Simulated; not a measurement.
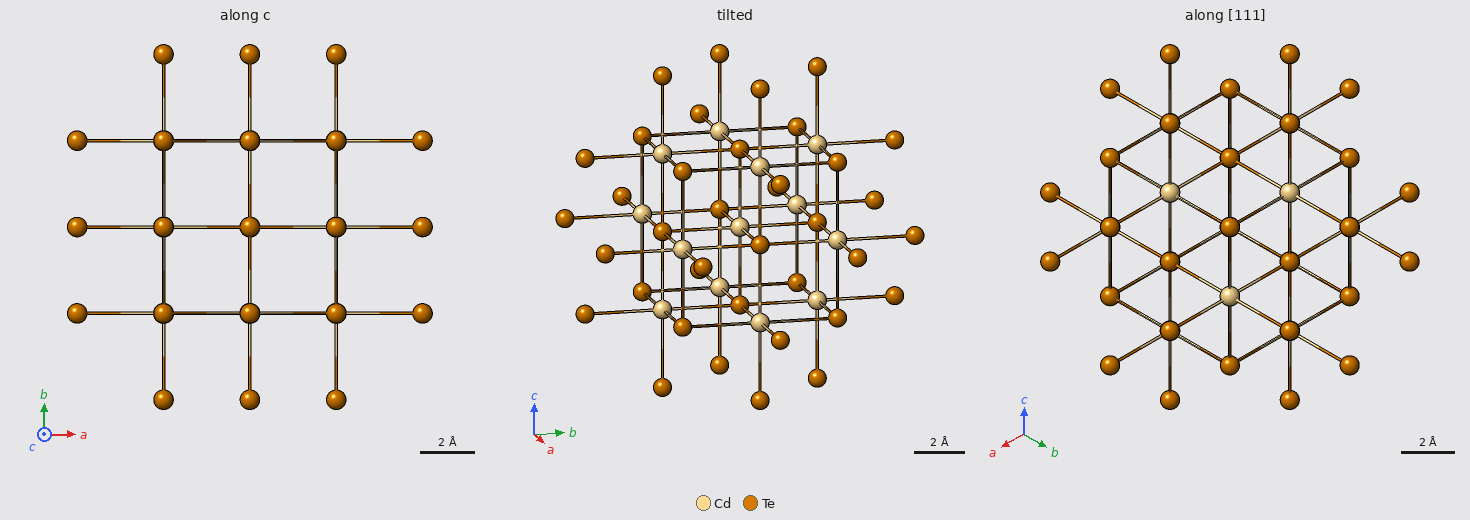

Drawn in the ball-and-stick manner and seen along the c axis, slightly off an axis and along [111]. The wireframe shows the conventional unit cell. A few atoms beyond the faces are included.

The composition is CdTe.

Name the structure type.

Rock salt (NaCl type).

To which atoms is each Cd bonded?

Six Te in an octahedral arrangement at about 3.2 Å.

What kind of network do the bonds form?

The bonds build a three-dimensional framework.

Its origin is a structure type known for this compound. Earlier steps of the study may have refined or changed the cell and positions. It went into a calculation with the program.

At this level of theory the cell isn't at rest (stretched, at -5 GPa), so its distances can differ from those at equilibrium, the more so the softer the solid.

Time and hardware: the PBE single point behind this (2 atoms in its input) took 1.1 s (wall time) on 4 threads of AMD EPYC 7R43 (Zen 3), with a peak memory of 0.43 GiB. The host was shared, and the program was a development build.
